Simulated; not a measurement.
# KScS2: single-point calculation

System: KScS2 (4 atoms in the cell).
Method: DFT, r2SCAN, plane waves, PAW, no spin polarisation.

The structure was built on a prototype by a generator; it need not be a known phase. The geometry comes from this level: r2SCAN. It belongs to a series of runs on one base structure; here: scf.occupations = fermi_dirac 0.001. Figures and captions count atoms from 1; the log counts them from 0 in places.

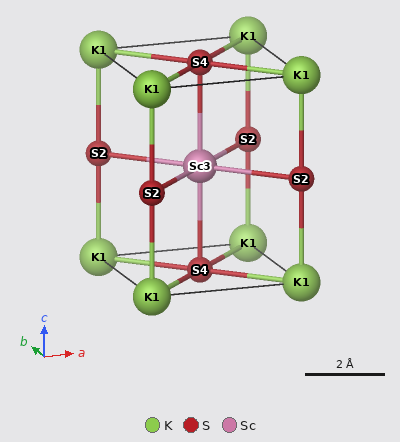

*The structure as given in the input (ball-and-stick view of the cell of the calculation, seen slightly off an axis; atoms are numbered from 1 in the order of the input). An atom can appear more than once, as a periodic image.*

### Input file
```yaml
crystal:
  lattice:
    - [4.0352596641, 0.0, 0.0]
    - [0.0, 4.0352596641, 0.0]
    - [0.0, 0.0, 5.4654928633]
  atoms:
    - { symbol: K, position: [0.0, 0.0, 0.0] }
    - { symbol: S, position: [0.0, 0.0, 0.5] }
    - { symbol: Sc, position: [0.5, 0.5, 0.5] }
    - { symbol: S, position: [0.5, 0.5, 0.0] }
kpoints:
  mp_grid: { grid: [4, 4, 4] }
hamiltonian:
  xc: r2scan
scf:
  occupations: { method: fermi_dirac, width: 0.001 }
  n_extra_bands: 5
output:
  forces: true
  stress: true
  eigenvalues: true
```

Launched with:
```bash
dft run input.yaml --threads 4 --pin off --max-ram 3686MiB --backend cpu --events-out ev --progress --plain --runs-dir out
```

### Log
```
scf.n_extra_bands = 5 over 16 filled bands (N_el = 32.0): the run solves 21 bands
Engine: dft, aarch64-unknown-linux-gnu
Pseudopotentials: kind: paw
Pseudopotential: K, paw, valence charge 9, recommended cutoff 500 eV (meta_gga), K.paw
Pseudopotential: S, paw, valence charge 6, recommended cutoff 500 eV (meta_gga), S.paw
Pseudopotential: Sc, paw, valence charge 11, recommended cutoff 500 eV (meta_gga), Sc.paw
Functional definition: r2SCAN
  parameter k0 = 0.174
  parameter k1 = 0.065
  parameter a1 = 4.9479
  exchange = r2scan_x(k0 = k0, k1 = k1, a1 = a1)
  correlation = r2scan_c
Crystal: 4 atoms, lattice volume = 88.996 Å³
Basis set: ecut = 500 eV, 2275 PW (Γ), exchange–correlation on 120×120×160 points (64 copies of the dense FFT grid, shifted against one another)
Bands: 21, of which v1, the nominal top of the filled ones, is band 16 counted from 1 (15 counted from 0)
Symmetry: 16 space group operations
Space group: P4/mmm (ITA 123), of the structure as read, at distance tolerance 4.5e-5 Å
k-points: 18 of 64
Non-local potential: K, projectors of the file, l = 0: 3, l = 1: 2, l = 2: 2
Non-local potential: S, projectors of the file, l = 0: 2, l = 1: 2, l = 2: 2
Non-local potential: Sc, projectors of the file, l = 0: 3, l = 1: 2, l = 2: 3, l = 3: 1
PAW form: soft (Blöchl's): semilocal exchange-correlation on the pseudo side does not see the compensation charge
PAW frozen core: K, regenerated for the run's functional (the file was generated under x = pbe(κ = 0.804, μ = 0.2195149727645171), c = pbe(β = 0.06672455060314922))
PAW frozen core: S, regenerated for the run's functional (the file was generated under x = pbe(κ = 0.804, μ = 0.2195149727645171), c = pbe(β = 0.06672455060314922))
PAW frozen core: Sc, regenerated for the run's functional (the file was generated under x = pbe(κ = 0.804, μ = 0.2195149727645171), c = pbe(β = 0.06672455060314922))
PAW one-centre angular grid: K, 302 points (default); XC on 160 Gauss nodes
PAW one-centre angular grid: S, 302 points (default); XC on 160 Gauss nodes
PAW one-centre angular grid: Sc, 590 points (default); XC on 160 Gauss nodes
Initial density: superposition of atomic densities (neutral atoms: chi_scale 0, normalization atom), corrected by the library's trained network
Initial wavefunctions: pseudopotential atomic-orbital guess
Functional: x = r2scan, c = r2scan; τ floored in thin density (d = 2e-4 eV/Å³)
SCF iter   1: F=—  HF=-5500.641121 eV  |F-HF|=—  |Δ(HF+E_count)|=         —  Δρ=1.13e-2  dr2=2.18e-1  dr2_τ=2.16e-2  ethr=1.77e-3  ⟨swp⟩=6.2  Hψ=1925  notcnv=0
preconditioner: auto → Resta (q_TF=auto, 2.301 Å⁻¹)  ε∞=5.1  [insulator: Δε(μ)=0.641 eV  Ē_g=9.144 eV  σ=0.001 eV  W_gap=1.00  n_scr=20 (ndim 8)  ℏωp=18.5 eV  f_vac=0.000  D(μ)=0.00/eV (n_scr^D=0)  ε∞_Penn≈5.1]
SCF iter   2: F=—  HF=-5500.645139 eV  |F-HF|=—  |Δ(HF+E_count)|=   4.02e-3  Δρ=3.53e-3  dr2=9.83e-3  dr2_τ=3.03e-3  ethr=6.80e-4  ⟨swp⟩=2.8  Hψ=733  notcnv=0  defer=17
SCF iter   3: F=—  HF=-5500.644901 eV  |F-HF|=—  |Δ(HF+E_count)|=   2.37e-4  Δρ=1.84e-3  dr2=3.36e-3  dr2_τ=1.15e-4  ethr=3.07e-5  ⟨swp⟩=2.5  Hψ=547  notcnv=0  defer=17
SCF iter   4: F=—  HF=-5500.644657 eV  |F-HF|=—  |Δ(HF+E_count)|=   2.45e-4  Δρ=2.94e-4  dr2=1.09e-4  dr2_τ=7.64e-6  ethr=1.05e-5  ⟨swp⟩=2.2  Hψ=561  notcnv=0  defer=17
SCF iter   5: F=—  HF=-5500.644673 eV  |F-HF|=—  |Δ(HF+E_count)|=   1.62e-5  Δρ=9.16e-5  dr2=1.56e-5  dr2_τ=8.55e-7  ethr=3.40e-7  ⟨swp⟩=2.2  Hψ=594  notcnv=0  defer=17
SCF iter   6: F=—  HF=-5500.644673 eV  |F-HF|=—  |Δ(HF+E_count)|=   1.52e-7  Δρ=2.20e-5  dr2=5.31e-7  dr2_τ=3.87e-8  ethr=4.88e-8  ⟨swp⟩=2.1  Hψ=549  notcnv=0  defer=17
SCF iter   7: F=-5500.644673 eV  HF=-5500.644673 eV  |F-HF|=2.52e-8  |Δ(HF+E_count)|=   1.04e-7  Δρ=5.68e-6  dr2=4.62e-8  dr2_τ=5.38e-9  ethr=3.13e-10  ⟨swp⟩=7.8  Hψ=1557  notcnv=0
SCF 1 converged in 7 iterations: F = -5500.644673 eV  dr2 = 4.62e-8
  greatest PAW one-centre occupation: 0.998 electrons in one spin orbital (limit 2), on the Sc atom at site 2 (counted from 0), in its partial waves of l = 0
SCF converged after 7 iterations
Free energy (F): -5500.644673 eV
Harris-Foulkes:  -5500.644673 eV  (|F-HF|=2.52e-8)
Internal energy: -5500.644673 eV  (E = F + TS)
E sigma→0 (E₀):  -5500.644673 eV
Fermi energy:    6.517488 eV
--- Per-component energies (eV) ---
  E_band       = -285.858699
  E_kinetic    = 730.184031
  E_local      = -1586.208966  (includes V_loc(G=0)·N_el)
  E_nonlocal   = 147.606051
  E_hartree    = 534.217568
  E_xc         = -420.186454
  E_vxc        = -519.738349  (∫ρ·V_xc dr)
  E_paw        = -2969.807204  (= ΣΔE_a)
  E_vpaw       = -155.060081  (= ΣTr[D̂ρ^β])
  E_aug_tail   = 0.000005  (compensation charges beyond the density's cutoff)
  E_vtau       = 28.926658  (kinetic-family band-sum trace: ∫τ·v_τ [+ j·A + Jᵃ·Aᵃ] dr)
  E_ewald      = -1935.795493
  E_core_change = -0.654210  (= ΣΔE_core)
  E_smearing   = -0.000000  (= −TS)
  E_closure    = 0.000000  (closes the sum)
  Σ components = -5500.644673   (vs F -5500.644673, Δ=0.00e0)
--- Forces (eV/Å), atoms counted from 1 ---
  atom   1  K     -0.00000000    -0.00000000     0.00000000
  atom   2  S     -0.00000000     0.00000000     0.00000000
  atom   3  Sc     0.00000000     0.00000000     0.00000000
  atom   4  S      0.00000000     0.00000000     0.00000000
  max |Σ_I F_I| component: 3.35e-30 eV/Å
--- Stress (GPa, compression-positive) ---
        0.042837       0.000000       0.000000
        0.000000       0.042837       0.000000
        0.000000       0.000000      -0.020309
  P = ⅓ Tr σ = 0.0218 GPa (0.218 kbar)
--- Band table (eV; the first three rows and the last of 18) ---
  k-point 0: bands = ["-46.4957", "-24.0923", "-24.0923", "-23.9204", "-22.5410", "-6.4623", "-5.7147", "-5.3707", "-5.3707", "-5.1350", "3.8113", "4.3641", "4.3641", "5.9666", "6.3914", "6.3914", "6.6429", "7.6145", "7.9334", "7.9334", "8.2362"]
  k-point 1: bands = ["-46.4957", "-24.0923", "-24.0923", "-23.9218", "-22.5395", "-6.9214", "-5.3689", "-5.3689", "-5.2458", "-4.9123", "3.5065", "4.3451", "4.3451", "4.9382", "6.0995", "6.0995", "6.6755", "7.6200", "8.3996", "8.3996", "8.5426"]
  k-point 2: bands = ["-46.4957", "-24.0922", "-24.0922", "-23.9231", "-22.5381", "-7.1808", "-5.3670", "-5.3670", "-5.1029", "-4.5480", "3.3368", "4.0603", "4.3263", "4.3263", "5.8905", "5.8905", "6.7090", "7.6255", "8.6526", "8.7998", "8.7998"]
  k-point 17: bands = ["-46.4937", "-24.1105", "-24.1105", "-23.9192", "-22.5077", "-6.8874", "-5.6074", "-5.6074", "-4.8912", "-4.4001", "2.9069", "2.9069", "3.5461", "4.4952", "5.1038", "5.1038", "8.4954", "8.4954", "8.5072", "8.5847", "8.7838"]
```

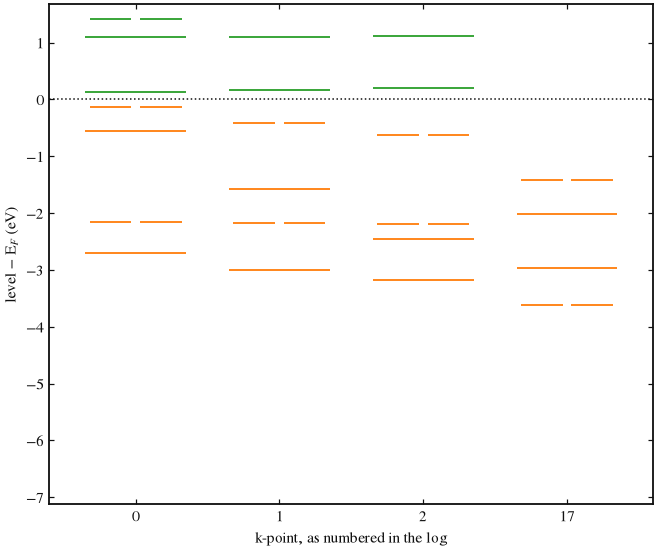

*Kohn–Sham levels near the Fermi level (dotted) at the few k-points that the log prints; levels within 0.02 eV of each other stand side by side.*

Among these points the highest filled and lowest empty levels are 0.25 eV apart, which is the gap on the mesh.

### Key numbers

```tsv
quantity	value
outcome	converged
space group (tolerance 0.01 Å)	P4/mmm (123)
electrons treated	32
free energy	−5500.6447 eV
Fermi energy	6.517 eV
gap on the k-point mesh	0.25 eV
pressure	0.02 GPa
largest force (length of the vector)	under 0.001 eV/Å
hardware	4 threads of Arm Neoverse V1, 112 GiB of memory available, shared host
wall time	2.2 s (CPU time 7 s)
peak memory	0.52 GiB
```

### Remarks

Settings chosen away from the usual ones: scf.occupations = fermi_dirac 0.001.
